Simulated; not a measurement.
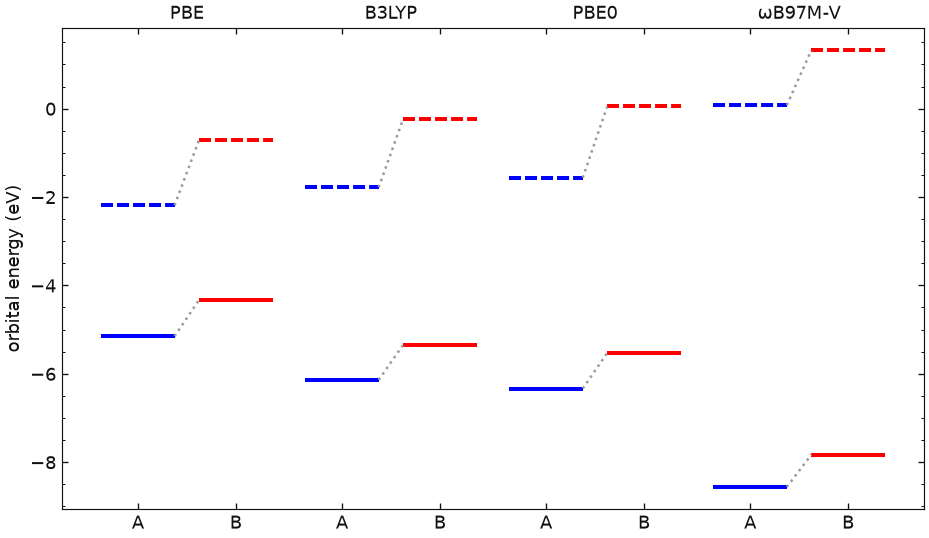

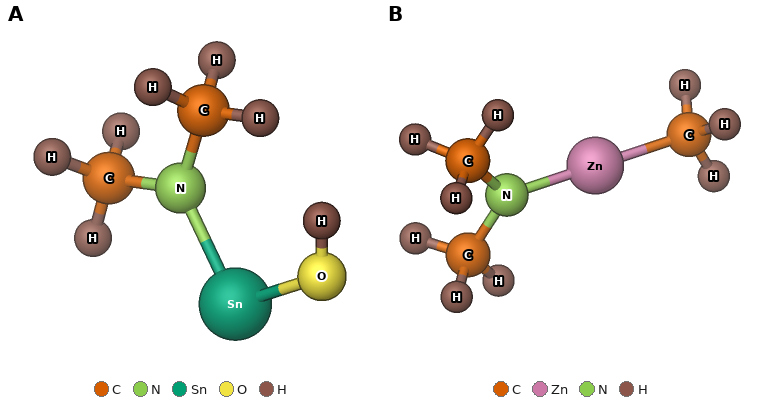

One change: A, C₂H₇NOSn (SMILES C[N](C)[Sn][OH]), becomes B, C₃H₉NZn (SMILES [CH3][Zn][N](C)C). SnHO (bound through Sn) on N is replaced by CH₃Zn (bound through Zn). HOMO (solid) and LUMO (dashed) computed in def2-TZVPP at PBE0-D4/def2-TZVP geometries, both minima by their frequencies, gas phase. Empty levels above zero depend strongly on the basis.

What does the change do to HOMO and LUMO?

PBE: the HOMO rises by 0.82 eV, the LUMO rises by 1.48 eV, and the separation goes from 2.96 to 3.62 eV. B3LYP: the HOMO rises by 0.79 eV, the LUMO rises by 1.55 eV, and the separation goes from 4.36 to 5.11 eV. PBE0: the HOMO rises by 0.81 eV, the LUMO rises by 1.61 eV, and the separation goes from 4.77 to 5.58 eV. ωB97M-V: the HOMO rises by 0.73 eV, the LUMO rises by 1.24 eV, and the separation goes from 8.64 to 9.15 eV.

Do the functionals agree on the effect?

They agree on the direction for both levels; the HOMO shift lies between 0.73 and 0.82 eV and the LUMO shift between 1.24 and 1.61 eV, while the separations themselves differ by up to 5.7 eV between functionals.

Caveats: core potentials past krypton; spin-orbit coupling is left out, and with Sn it can shift these values; one conformer of each flexible molecule.
